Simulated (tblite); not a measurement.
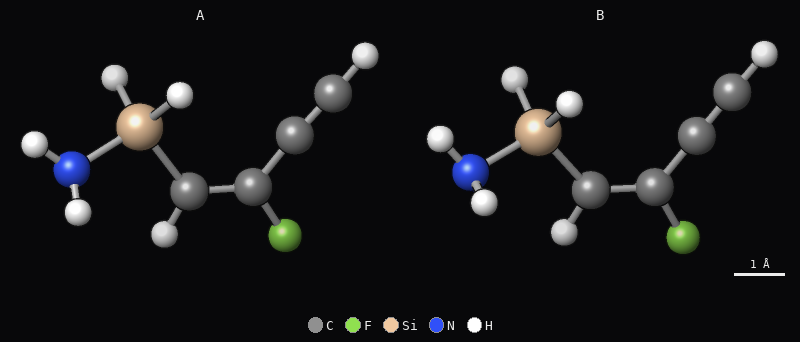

Two geometries of C₄H₆FNSi, drawn at one scale. One is the start of a relaxation, the other its converged end. A ball-and-stick model, seen at a tilt.

Theory: GFN2-xTB geometry optimisation, gas phase in tblite. 

### Which one is relaxed?

Structure A is the relaxed one. The largest move after the best rigid fit is that of an H atom, 0.32 Å. By element the largest moves are H 0.32 Å, Si 0.14 Å, N 0.08 Å, F 0.07 Å, C 0.06 Å. Near-neighbour distances that change, for instance: C–Si 1.803 → 1.876 Å, N–Si 1.703 → 1.723 Å, C–H 1.064 → 1.049 Å, H–Si 1.483 → 1.471 Å. Among the angles between lasting bonds that change: N–Si–H 105.1° → 116.5°, Si–N–H 108.2° → 118.8°, Si–N–H 108.6° → 119.2°. Over 50 geometry steps the energy falls by 6.93 kcal/mol. The run took 0.49 s on 1 thread of Arm Neoverse N1, on a shared host.
